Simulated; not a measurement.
# Run report: BSiNH₅Cl, molecular dynamics (part 1 of 4)

BSiNH₅Cl, computed with RKS B3LYP/def2-SVP.

It belongs to a series of runs on one base structure; here: dynamics from the highest image of the converged band. Figures and captions count atoms from 1; the log counts them from 0 in places.

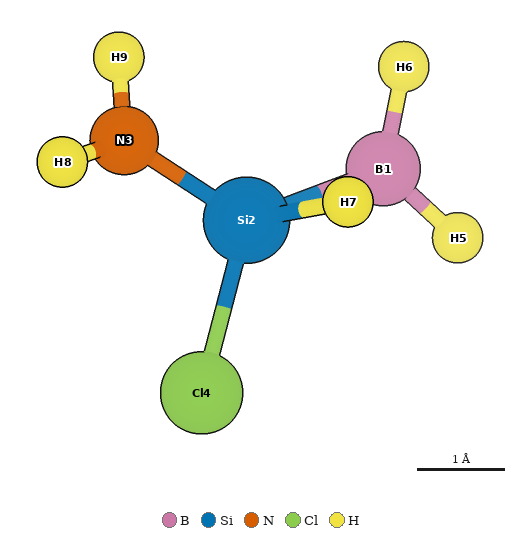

*The starting structure (ball-and-stick view, seen at a tilt; atoms are numbered from 1 in the order of the input).*

Bond lengths as drawn: B–H 1.20 to 1.21 Å, B–Si 1.92 Å, Cl–Si 2.08 Å, H–N 1.01 Å, H–Si 1.57 Å and N–Si 1.71 Å.

## Input file
```yaml
crystal:
  periodic: [false, false, false]
  atoms:
    - { symbol: B, position_ang: [-0.607961, 1.373374, -0.670401] }
    - { symbol: Si, position_ang: [0.019451, -0.390125, -0.263955] }
    - { symbol: "N", position_ang: [0.144284, -1.063046, 1.301602] }
    - { symbol: Cl, position_ang: [-0.020822, -1.965752, -1.616343] }
    - { symbol: H, position_ang: [-0.815978, 1.667618, -1.818301] }
    - { symbol: H, position_ang: [-0.444241, 2.224556, 0.16884] }
    - { symbol: H, position_ang: [1.203457, 0.523174, -0.752251] }
    - { symbol: H, position_ang: [0.694072, -1.891419, 1.503273] }
    - { symbol: H, position_ang: [-0.083763, -0.524682, 2.130437] }
basis:
  gaussian: { orbitals: def2-SVP }
hamiltonian:
  xc: b3lyp
md:
  timestep: 0.5
  n_steps: 200
  ensemble: nve
  temperature: 100.0
  initial_velocities: maxwell_boltzmann
  seed: 10378
```

Launch command:
```bash
dft run input.yaml --threads 2 --pin off --max-ram 3072MiB --backend cpu --events-out ev --progress --plain --runs-dir out
```

## Log
```
Engine: dft, x86_64-unknown-linux-gnu
Functional definition: B3LYP
  parameter a0 = 0.2
  parameter ax = 0.72
  parameter ac = 0.81
  exchange = (1 - a0 - ax)*slater_x + ax*b88_x + a0*exact_x
  correlation = (1 - ac)*vwn_rpa_c + ac*lyp_c
940 factors; integrals over basis functions are off by at most 4.3e-4 eV
mean field evaluation 1: about -22635.2793 eV, gradient 5.4e1 eV
mean field evaluation 2: about -22627.4814 eV, gradient 7.8e1 eV
mean field evaluation 4: about -22641.6069 eV, gradient 2.8e0 eV
mean field evaluation 8: about -22641.6432 eV, gradient 2.5e-2 eV
mean field -22641.64317779 eV, -832.0650397269 hartree, gradient 1.8e-5 eV, S^2 0.000000; 0 other end points of the search recorded, 0 dependent functions left out
the calculation of the forces begins
reference -22641.64343282 eV, -832.0650490989 hartree; 24, 24 occupied and 65, 65 virtual orbitals, 940 factors
md step     0: t =     0.00 fs  T =   100.0 K  F+E_penalty+E_count = -22641.64317779 eV  E_kin = 0.090482 eV  conserved = -22641.55269579 eV  (25 SCF iters)
these checks for a lower state are left out or cut short: starts, cluster_reference, orbital_swaps, neighbouring_geometries, increment
940 factors; integrals over basis functions are off by at most 4.5e-4 eV
mean field evaluation 16: about -22641.6320 eV, gradient 5.1e-1 eV
mean field -22641.64132783 eV, -832.0649717420 hartree, gradient 1.1e-5 eV, S^2 0.000000; 0 other end points of the search recorded, 0 dependent functions left out
the calculation of the forces begins
reference -22641.64158325 eV, -832.0649811285 hartree; 24, 24 occupied and 65, 65 virtual orbitals, 940 factors
md step     1: t =     0.50 fs  T =    98.0 K  F+E_penalty+E_count = -22641.64132783 eV  E_kin = 0.088674 eV  conserved = -22641.55265409 eV  (24 SCF iters)
[... from here on the SCF iterations and repeated set-up lines of each step are left out, up to the last step ...]
md step     2: t =     1.00 fs  T =    92.6 K  F+E_penalty+E_count = -22641.63634583 eV  E_kin = 0.083773 eV  conserved = -22641.55257284 eV  (24 SCF iters)
md step     3: t =     1.50 fs  T =    85.1 K  F+E_penalty+E_count = -22641.62946425 eV  E_kin = 0.076988 eV  conserved = -22641.55247589 eV  (24 SCF iters)
md step     4: t =     2.00 fs  T =    77.1 K  F+E_penalty+E_count = -22641.62218521 eV  E_kin = 0.069799 eV  conserved = -22641.55238604 eV  (24 SCF iters)
md step     5: t =     2.50 fs  T =    70.3 K  F+E_penalty+E_count = -22641.61591375 eV  E_kin = 0.063592 eV  conserved = -22641.55232125 eV  (25 SCF iters)
md step     6: t =     3.00 fs  T =    65.6 K  F+E_penalty+E_count = -22641.61167172 eV  E_kin = 0.059381 eV  conserved = -22641.55229120 eV  (24 SCF iters)
md step     7: t =     3.50 fs  T =    63.7 K  F+E_penalty+E_count = -22641.60993804 eV  E_kin = 0.057641 eV  conserved = -22641.55229732 eV  (24 SCF iters)
md step     8: t =     4.00 fs  T =    64.4 K  F+E_penalty+E_count = -22641.61062015 eV  E_kin = 0.058286 eV  conserved = -22641.55233432 eV  (24 SCF iters)
md step     9: t =     4.50 fs  T =    67.1 K  F+E_penalty+E_count = -22641.61313594 eV  E_kin = 0.060744 eV  conserved = -22641.55239244 eV  (24 SCF iters)
md step    10: t =     5.00 fs  T =    70.9 K  F+E_penalty+E_count = -22641.61657023 eV  E_kin = 0.064110 eV  conserved = -22641.55245999 eV  (25 SCF iters)
md step    11: t =     5.50 fs  T =    74.4 K  F+E_penalty+E_count = -22641.61986543 eV  E_kin = 0.067341 eV  conserved = -22641.55252486 eV  (25 SCF iters)
md step    12: t =     6.00 fs  T =    76.7 K  F+E_penalty+E_count = -22641.62201631 eV  E_kin = 0.069440 eV  conserved = -22641.55257599 eV  (24 SCF iters)
md step    13: t =     6.50 fs  T =    77.0 K  F+E_penalty+E_count = -22641.62225015 eV  E_kin = 0.069647 eV  conserved = -22641.55260321 eV  (24 SCF iters)
md step    14: t =     7.00 fs  T =    74.7 K  F+E_penalty+E_count = -22641.62018660 eV  E_kin = 0.067588 eV  conserved = -22641.55259814 eV  (24 SCF iters)
md step    15: t =     7.50 fs  T =    70.1 K  F+E_penalty+E_count = -22641.61596270 eV  E_kin = 0.063406 eV  conserved = -22641.55255664 eV  (24 SCF iters)
md step    16: t =     8.00 fs  T =    63.9 K  F+E_penalty+E_count = -22641.61028490 eV  E_kin = 0.057802 eV  conserved = -22641.55248300 eV  (24 SCF iters)
md step    17: t =     8.50 fs  T =    57.4 K  F+E_penalty+E_count = -22641.60434925 eV  E_kin = 0.051956 eV  conserved = -22641.55239275 eV  (24 SCF iters)
md step    18: t =     9.00 fs  T =    52.3 K  F+E_penalty+E_count = -22641.59959028 eV  E_kin = 0.047279 eV  conserved = -22641.55231124 eV  (24 SCF iters)
md step    19: t =     9.50 fs  T =    49.8 K  F+E_penalty+E_count = -22641.59728920 eV  E_kin = 0.045024 eV  conserved = -22641.55226507 eV  (24 SCF iters)
md step    20: t =    10.00 fs  T =    50.7 K  F+E_penalty+E_count = -22641.59816748 eV  E_kin = 0.045897 eV  conserved = -22641.55227091 eV  (27 SCF iters)
md step    21: t =    10.50 fs  T =    55.0 K  F+E_penalty+E_count = -22641.60213485 eV  E_kin = 0.049808 eV  conserved = -22641.55232731 eV  (24 SCF iters)
md step    22: t =    11.00 fs  T =    61.8 K  F+E_penalty+E_count = -22641.60831007 eV  E_kin = 0.055895 eV  conserved = -22641.55241543 eV  (24 SCF iters)
md step    23: t =    11.50 fs  T =    69.4 K  F+E_penalty+E_count = -22641.61530556 eV  E_kin = 0.062798 eV  conserved = -22641.55250776 eV  (23 SCF iters)
md step    24: t =    12.00 fs  T =    76.3 K  F+E_penalty+E_count = -22641.62164901 eV  E_kin = 0.069070 eV  conserved = -22641.55257905 eV  (25 SCF iters)
md step    25: t =    12.50 fs  T =    81.3 K  F+E_penalty+E_count = -22641.62617784 eV  E_kin = 0.073564 eV  conserved = -22641.55261385 eV  (25 SCF iters)
md step    26: t =    13.00 fs  T =    83.6 K  F+E_penalty+E_count = -22641.62829075 eV  E_kin = 0.075683 eV  conserved = -22641.55260819 eV  (25 SCF iters)
md step    27: t =    13.50 fs  T =    83.4 K  F+E_penalty+E_count = -22641.62802369 eV  E_kin = 0.075456 eV  conserved = -22641.55256727 eV  (25 SCF iters)
md step    28: t =    14.00 fs  T =    81.2 K  F+E_penalty+E_count = -22641.62597953 eV  E_kin = 0.073478 eV  conserved = -22641.55250201 eV  (24 SCF iters)
md step    29: t =    14.50 fs  T =    78.2 K  F+E_penalty+E_count = -22641.62316077 eV  E_kin = 0.070734 eV  conserved = -22641.55242644 eV  (24 SCF iters)
md step    30: t =    15.00 fs  T =    75.6 K  F+E_penalty+E_count = -22641.62074656 eV  E_kin = 0.068391 eV  conserved = -22641.55235579 eV  (24 SCF iters)
md step    31: t =    15.50 fs  T =    74.6 K  F+E_penalty+E_count = -22641.61984569 eV  E_kin = 0.067541 eV  conserved = -22641.55230505 eV  (24 SCF iters)
md step    32: t =    16.00 fs  T =    76.2 K  F+E_penalty+E_count = -22641.62125707 eV  E_kin = 0.068971 eV  conserved = -22641.55228583 eV  (24 SCF iters)
md step    33: t =    16.50 fs  T =    80.7 K  F+E_penalty+E_count = -22641.62528292 eV  E_kin = 0.072979 eV  conserved = -22641.55230374 eV  (24 SCF iters)
md step    34: t =    17.00 fs  T =    87.6 K  F+E_penalty+E_count = -22641.63164018 eV  E_kin = 0.079284 eV  conserved = -22641.55235630 eV  (24 SCF iters)
md step    35: t =    17.50 fs  T =    96.2 K  F+E_penalty+E_count = -22641.63950241 eV  E_kin = 0.087069 eV  conserved = -22641.55243330 eV  (24 SCF iters)
md step    36: t =    18.00 fs  T =   105.2 K  F+E_penalty+E_count = -22641.64766878 eV  E_kin = 0.095151 eV  conserved = -22641.55251753 eV  (24 SCF iters)
md step    37: t =    18.50 fs  T =   113.0 K  F+E_penalty+E_count = -22641.65483106 eV  E_kin = 0.102241 eV  conserved = -22641.55259036 eV  (24 SCF iters)
md step    38: t =    19.00 fs  T =   118.5 K  F+E_penalty+E_count = -22641.65987543 eV  E_kin = 0.107241 eV  conserved = -22641.55263406 eV  (24 SCF iters)
md step    39: t =    19.50 fs  T =   121.0 K  F+E_penalty+E_count = -22641.66216179 eV  E_kin = 0.109526 eV  conserved = -22641.55263607 eV  (25 SCF iters)
md step    40: t =    20.00 fs  T =   120.6 K  F+E_penalty+E_count = -22641.66171651 eV  E_kin = 0.109124 eV  conserved = -22641.55259237 eV  (25 SCF iters)
md step    41: t =    20.50 fs  T =   118.0 K  F+E_penalty+E_count = -22641.65928188 eV  E_kin = 0.106771 eV  conserved = -22641.55251107 eV  (24 SCF iters)
md step    42: t =    21.00 fs  T =   114.7 K  F+E_penalty+E_count = -22641.65617665 eV  E_kin = 0.103764 eV  conserved = -22641.55241279 eV  (24 SCF iters)
md step    43: t =    21.50 fs  T =   112.3 K  F+E_penalty+E_count = -22641.65396526 eV  E_kin = 0.101639 eV  conserved = -22641.55232666 eV  (27 SCF iters)
md step    44: t =    22.00 fs  T =   112.4 K  F+E_penalty+E_count = -22641.65400397 eV  E_kin = 0.101723 eV  conserved = -22641.55228077 eV  (24 SCF iters)
md step    45: t =    22.50 fs  T =   115.7 K  F+E_penalty+E_count = -22641.65701072 eV  E_kin = 0.104720 eV  conserved = -22641.55229070 eV  (24 SCF iters)
md step    46: t =    23.00 fs  T =   122.1 K  F+E_penalty+E_count = -22641.66283182 eV  E_kin = 0.110480 eV  conserved = -22641.55235192 eV  (25 SCF iters)
md step    47: t =    23.50 fs  T =   130.5 K  F+E_penalty+E_count = -22641.67051440 eV  E_kin = 0.118073 eV  conserved = -22641.55244152 eV  (25 SCF iters)
md step    48: t =    24.00 fs  T =   139.4 K  F+E_penalty+E_count = -22641.67865610 eV  E_kin = 0.126127 eV  conserved = -22641.55252893 eV  (24 SCF iters)
md step    49: t =    24.50 fs  T =   147.3 K  F+E_penalty+E_count = -22641.68587324 eV  E_kin = 0.133284 eV  conserved = -22641.55258899 eV  (24 SCF iters)
md step    50: t =    25.00 fs  T =   153.2 K  F+E_penalty+E_count = -22641.69119095 eV  E_kin = 0.138581 eV  conserved = -22641.55261040 eV  (25 SCF iters)
md step    51: t =    25.50 fs  T =   156.5 K  F+E_penalty+E_count = -22641.69422728 eV  E_kin = 0.141631 eV  conserved = -22641.55259597 eV  (25 SCF iters)
md step    52: t =    26.00 fs  T =   157.6 K  F+E_penalty+E_count = -22641.69516258 eV  E_kin = 0.142606 eV  conserved = -22641.55255689 eV  (24 SCF iters)
md step    53: t =    26.50 fs  T =   157.0 K  F+E_penalty+E_count = -22641.69457615 eV  E_kin = 0.142070 eV  conserved = -22641.55250580 eV  (24 SCF iters)
md step    54: t =    27.00 fs  T =   155.6 K  F+E_penalty+E_count = -22641.69325352 eV  E_kin = 0.140801 eV  conserved = -22641.55245254 eV  (24 SCF iters)
md step    55: t =    27.50 fs  T =   154.3 K  F+E_penalty+E_count = -22641.69203030 eV  E_kin = 0.139627 eV  conserved = -22641.55240338 eV  (24 SCF iters)
md step    56: t =    28.00 fs  T =   154.0 K  F+E_penalty+E_count = -22641.69168525 eV  E_kin = 0.139322 eV  conserved = -22641.55236322 eV  (24 SCF iters)
md step    57: t =    28.50 fs  T =   155.3 K  F+E_penalty+E_count = -22641.69285802 eV  E_kin = 0.140521 eV  conserved = -22641.55233677 eV  (23 SCF iters)
md step    58: t =    29.00 fs  T =   158.7 K  F+E_penalty+E_count = -22641.69596813 eV  E_kin = 0.143639 eV  conserved = -22641.55232941 eV  (24 SCF iters)
md step    59: t =    29.50 fs  T =   164.4 K  F+E_penalty+E_count = -22641.70112810 eV  E_kin = 0.148782 eV  conserved = -22641.55234582 eV  (24 SCF iters)
md step    60: t =    30.00 fs  T =   172.1 K  F+E_penalty+E_count = -22641.70807211 eV  E_kin = 0.155685 eV  conserved = -22641.55238753 eV  (24 SCF iters)
md step    61: t =    30.50 fs  T =   180.9 K  F+E_penalty+E_count = -22641.71613777 eV  E_kin = 0.163687 eV  conserved = -22641.55245114 eV  (24 SCF iters)
md step    62: t =    31.00 fs  T =   189.9 K  F+E_penalty+E_count = -22641.72433406 eV  E_kin = 0.171810 eV  conserved = -22641.55252431 eV  (24 SCF iters)
md step    63: t =    31.50 fs  T =   197.8 K  F+E_penalty+E_count = -22641.73152407 eV  E_kin = 0.178933 eV  conserved = -22641.55259060 eV  (25 SCF iters)
md step    64: t =    32.00 fs  T =   203.4 K  F+E_penalty+E_count = -22641.73669358 eV  E_kin = 0.184063 eV  conserved = -22641.55263036 eV  (24 SCF iters)
md step    65: t =    32.50 fs  T =   206.3 K  F+E_penalty+E_count = -22641.73925632 eV  E_kin = 0.186629 eV  conserved = -22641.55262766 eV  (24 SCF iters)
md step    66: t =    33.00 fs  T =   206.4 K  F+E_penalty+E_count = -22641.73929465 eV  E_kin = 0.186717 eV  conserved = -22641.55257748 eV  (27 SCF iters)
md step    67: t =    33.50 fs  T =   204.6 K  F+E_penalty+E_count = -22641.73762651 eV  E_kin = 0.185136 eV  conserved = -22641.55249080 eV  (25 SCF iters)
md step    68: t =    34.00 fs  T =   202.5 K  F+E_penalty+E_count = -22641.73562527 eV  E_kin = 0.183231 eV  conserved = -22641.55239390 eV  (24 SCF iters)
md step    69: t =    34.50 fs  T =   201.7 K  F+E_penalty+E_count = -22641.73480878 eV  E_kin = 0.182489 eV  conserved = -22641.55232005 eV  (24 SCF iters)
md step    70: t =    35.00 fs  T =   203.4 K  F+E_penalty+E_count = -22641.73632747 eV  E_kin = 0.184031 eV  conserved = -22641.55229608 eV  (25 SCF iters)
md step    71: t =    35.50 fs  T =   208.0 K  F+E_penalty+E_count = -22641.74055508 eV  E_kin = 0.188225 eV  conserved = -22641.55232965 eV  (25 SCF iters)
md step    72: t =    36.00 fs  T =   215.0 K  F+E_penalty+E_count = -22641.74696643 eV  E_kin = 0.194559 eV  conserved = -22641.55240753 eV  (24 SCF iters)
md step    73: t =    36.50 fs  T =   223.1 K  F+E_penalty+E_count = -22641.75435018 eV  E_kin = 0.201851 eV  conserved = -22641.55249963 eV  (25 SCF iters)
md step    74: t =    37.00 fs  T =   230.6 K  F+E_penalty+E_count = -22641.76126301 eV  E_kin = 0.208689 eV  conserved = -22641.55257439 eV  (24 SCF iters)
md step    75: t =    37.50 fs  T =   236.4 K  F+E_penalty+E_count = -22641.76651597 eV  E_kin = 0.213905 eV  conserved = -22641.55261064 eV  (24 SCF iters)
md step    76: t =    38.00 fs  T =   239.7 K  F+E_penalty+E_count = -22641.76950688 eV  E_kin = 0.216903 eV  conserved = -22641.55260360 eV  (24 SCF iters)
md step    77: t =    38.50 fs  T =   240.6 K  F+E_penalty+E_count = -22641.77030628 eV  E_kin = 0.217744 eV  conserved = -22641.55256269 eV  (24 SCF iters)
md step    78: t =    39.00 fs  T =   239.8 K  F+E_penalty+E_count = -22641.76952153 eV  E_kin = 0.217017 eV  conserved = -22641.55250500 eV  (24 SCF iters)
md step    79: t =    39.50 fs  T =   238.3 K  F+E_penalty+E_count = -22641.76803698 eV  E_kin = 0.215589 eV  conserved = -22641.55244807 eV  (25 SCF iters)
md step    80: t =    40.00 fs  T =   236.9 K  F+E_penalty+E_count = -22641.76674183 eV  E_kin = 0.214337 eV  conserved = -22641.55240434 eV  (24 SCF iters)
md step    81: t =    40.50 fs  T =   236.5 K  F+E_penalty+E_count = -22641.76632881 eV  E_kin = 0.213949 eV  conserved = -22641.55237961 eV  (24 SCF iters)
md step    82: t =    41.00 fs  T =   237.4 K  F+E_penalty+E_count = -22641.76719606 eV  E_kin = 0.214822 eV  conserved = -22641.55237403 eV  (25 SCF iters)
md step    83: t =    41.50 fs  T =   239.9 K  F+E_penalty+E_count = -22641.76944252 eV  E_kin = 0.217058 eV  conserved = -22641.55238411 eV  (25 SCF iters)
md step    84: t =    42.00 fs  T =   243.7 K  F+E_penalty+E_count = -22641.77292089 eV  E_kin = 0.220516 eV  conserved = -22641.55240449 eV  (24 SCF iters)
md step    85: t =    42.50 fs  T =   248.5 K  F+E_penalty+E_count = -22641.77730990 eV  E_kin = 0.224878 eV  conserved = -22641.55243229 eV  (24 SCF iters)
md step    86: t =    43.00 fs  T =   253.9 K  F+E_penalty+E_count = -22641.78216838 eV  E_kin = 0.229703 eV  conserved = -22641.55246563 eV  (24 SCF iters)
md step    87: t =    43.50 fs  T =   259.1 K  F+E_penalty+E_count = -22641.78697218 eV  E_kin = 0.234470 eV  conserved = -22641.55250224 eV  (25 SCF iters)
md step    88: t =    44.00 fs  T =   263.7 K  F+E_penalty+E_count = -22641.79115374 eV  E_kin = 0.238616 eV  conserved = -22641.55253775 eV  (24 SCF iters)
md step    89: t =    44.50 fs  T =   267.0 K  F+E_penalty+E_count = -22641.79417600 eV  E_kin = 0.241612 eV  conserved = -22641.55256399 eV  (27 SCF iters)
md step    90: t =    45.00 fs  T =   268.7 K  F+E_penalty+E_count = -22641.79565931 eV  E_kin = 0.243089 eV  conserved = -22641.55257060 eV  (24 SCF iters)
md step    91: t =    45.50 fs  T =   268.5 K  F+E_penalty+E_count = -22641.79553670 eV  E_kin = 0.242987 eV  conserved = -22641.55254963 eV  (25 SCF iters)
md step    92: t =    46.00 fs  T =   267.1 K  F+E_penalty+E_count = -22641.79416778 eV  E_kin = 0.241667 eV  conserved = -22641.55250116 eV  (24 SCF iters)
md step    93: t =    46.50 fs  T =   265.1 K  F+E_penalty+E_count = -22641.79232696 eV  E_kin = 0.239890 eV  conserved = -22641.55243730 eV  (25 SCF iters)
md step    94: t =    47.00 fs  T =   263.7 K  F+E_penalty+E_count = -22641.79101707 eV  E_kin = 0.238638 eV  conserved = -22641.55237873 eV  (25 SCF iters)
md step    95: t =    47.50 fs  T =   263.9 K  F+E_penalty+E_count = -22641.79115045 eV  E_kin = 0.238803 eV  conserved = -22641.55234722 eV  (24 SCF iters)
md step    96: t =    48.00 fs  T =   266.2 K  F+E_penalty+E_count = -22641.79321830 eV  E_kin = 0.240863 eV  conserved = -22641.55235531 eV  (24 SCF iters)
md step    97: t =    48.50 fs  T =   270.4 K  F+E_penalty+E_count = -22641.79709918 eV  E_kin = 0.244699 eV  conserved = -22641.55239968 eV  (24 SCF iters)
md step    98: t =    49.00 fs  T =   275.9 K  F+E_penalty+E_count = -22641.80210112 eV  E_kin = 0.249636 eV  conserved = -22641.55246473 eV  (25 SCF iters)
md step    99: t =    49.50 fs  T =   281.5 K  F+E_penalty+E_count = -22641.80720906 eV  E_kin = 0.254682 eV  conserved = -22641.55252731 eV  (24 SCF iters)
md step   100: t =    50.00 fs  T =   286.1 K  F+E_penalty+E_count = -22641.81143243 eV  E_kin = 0.258864 eV  conserved = -22641.55256819 eV  (24 SCF iters)
md step   101: t =    50.50 fs  T =   289.0 K  F+E_penalty+E_count = -22641.81410404 eV  E_kin = 0.261526 eV  conserved = -22641.55257774 eV  (24 SCF iters)
md step   102: t =    51.00 fs  T =   290.1 K  F+E_penalty+E_count = -22641.81503771 eV  E_kin = 0.262481 eV  conserved = -22641.55255699 eV  (24 SCF iters)
md step   103: t =    51.50 fs  T =   289.6 K  F+E_penalty+E_count = -22641.81452237 eV  E_kin = 0.262008 eV  conserved = -22641.55251474 eV  (24 SCF iters)
md step   104: t =    52.00 fs  T =   288.2 K  F+E_penalty+E_count = -22641.81319084 eV  E_kin = 0.260727 eV  conserved = -22641.55246392 eV  (24 SCF iters)
```

Timing: the B3LYP/def2-SVP dynamics run behind this (9 atoms in its input) took 4.2 min of wall time on 2 threads of Intel Xeon Platinum 8488C (Sapphire Rapids), with a peak memory of 0.19 GiB. The host was shared with other jobs. The program was a development build.
